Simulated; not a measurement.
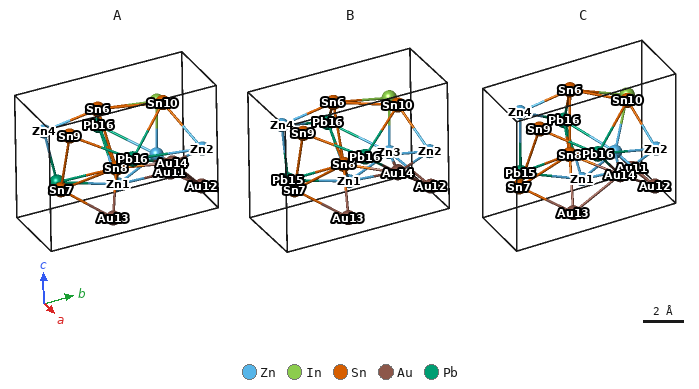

3 geometries from one relaxation of crystalline Zn4InSn5Pb2Au4 (a generated structure, set up in P1) (coarse preliminary run), in shuffled order. Style: ball-and-stick. Shown: the cell of the calculation, slightly off an axis.

Case: elements placed on the bcc lattice at random, relaxed further on a centred mesh.

Theory: DFT PBE, scalar-relativistic, plane waves, PAW. Settings: plane-wave cutoff 420 eV; k-point mesh 3 × 3 × 3; occupations gaussian; smearing width 0.1 eV; no spin polarisation; cell and atoms relaxed; force threshold 0.04 eV/Å; at most 25 steps.

### Order the frames from highest to lowest energy.

C, B, A. They are steps 0, 10, 20, at +0.268 eV per cell of the calculation, +66.8 meV per cell of the calculation relative to the last. An Au atom moves most relative to the cell: 1.08 Å along [−1 2 2]. Largest moves by element: Au 1.08 Å, Zn 0.86 Å, Sn 0.72 Å, In 0.63 Å, Pb 0.39 Å. The drawn cell changes as follows: a 6.677 → 6.661 Å (−0.2 %), b 8.516 → 8.873 Å (+4.2 %), c 6.737 → 6.370 Å (−5.5 %), α 77.2° → 80.4°, β 89.9° → 90.2°, γ 91.1° → 90.6°; the volume changes by −0.6 %. Among the contacts that change: Zn–Zn 4.332 → 2.869 Å, Au–Zn 2.875 → 3.981 Å, Au–Au 3.073 → 4.154 Å, Au–Pb 4.063 → 3.212 Å. Among the angles between lasting bonds that change: Sn–Zn–Au 100.3° → 77.5°, Zn–Pb–Au 55.4° → 77.2°, Sn–Sn–Au 129.5° → 107.8°. The space group stays P1 (No. 1). After 19 accepted moves (20 points after the start) the energy has fallen by 0.268 eV per cell of the calculation. The largest force component goes from 0.19 to 0.033 eV/Å. The pressure goes from 0.48 to 0.05 GPa. The SCF was repeated once at an unchanged geometry on a basis and grid sized afresh for the cell, which shifted the energy by less than 0.05 meV per cell of the calculation at most. Cost: 5.6 min on 4 threads of Intel(R) Xeon(R) 6975P-C (Granite Rapids), with other jobs on the host, peak memory 1.9 GiB.
